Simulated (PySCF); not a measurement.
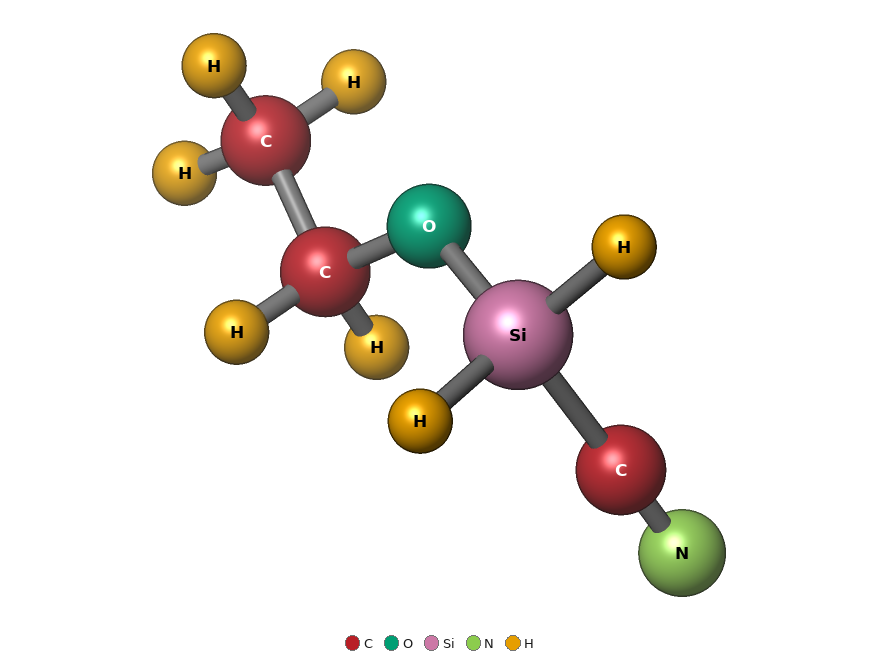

The computed structure is the end point of a PBE0-D3(BJ)/def2-SVP optimisation. No frequency run is at hand to confirm it as a minimum. Method: WP04/pcSseg-1, gas phase (PySCF 2.14.0).

What is the HOMO–LUMO gap?

7.13 eV.

Give the HOMO energy (Kohn–Sham orbital) at this level.

−9.91 eV.

What is the dipole moment?

3.36 D.

The WP04/pcSseg-1 NMR shielding run behind this (13 atoms in its input) took 11 s (wall time) on one thread of Arm Neoverse V2, with a peak memory of 0.76 GiB. The host was shared, so the time is rough.
